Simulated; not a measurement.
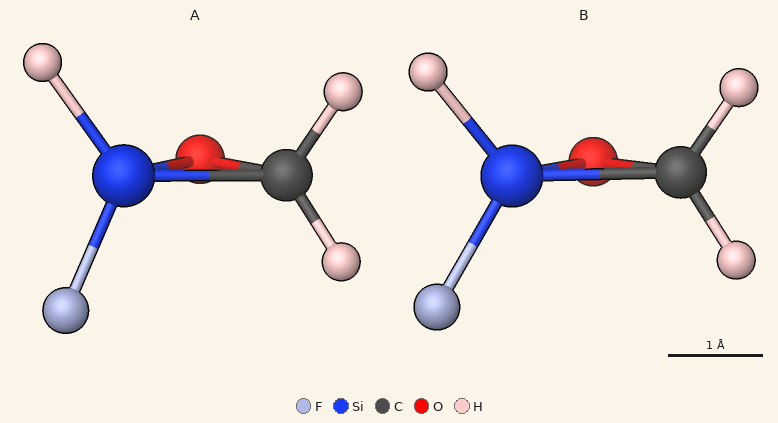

Two geometries of CH3FOSi (coarse preliminary run), drawn at one scale. One is the start of a relaxation, the other its converged end. Style: ball-and-stick. Shown at a tilt.

Theory: RKS PBE-D4/def2-SVP. Set-up: force threshold 0.03 eV/Å; at most 200 steps.

Which one is relaxed?

Answer. Structure B is the relaxed one. The start comes from a force field. The energy falls by 10.7 kcal/mol in 5 accepted moves (6 points after the start). Largest force component: 2.6 eV/Å at the start, 0.018 eV/Å at the end. The line search rejected the trial step at point 5 of the run, counted from 0. The atom that moves furthest after the best rigid fit is the F atom (0.21 Å). Largest moves by element: F 0.21 Å, H 0.16 Å, Si 0.13 Å, O 0.11 Å, C 0.10 Å. Some distances before and after: C–O 1.368 → 1.506 Å, F–Si 1.565 → 1.630 Å, C–Si 1.800 → 1.819 Å, C–H 1.096 → 1.108 Å. Bond angles that change, for instance: F–Si–H 120.7° → 107.6°, O–Si–H 107.1° → 118.8°, F–Si–O 108.2° → 117.5°.

Run time: the run behind this (7 atoms in its input) took 8 s of wall time on 2 threads of Arm Neoverse V2. Command: `dft run in.yaml --threads 2 --pin off --events-out ev --progress --plain --max-ram 4352MiB`. The host was shared with other jobs. The program was a development build.
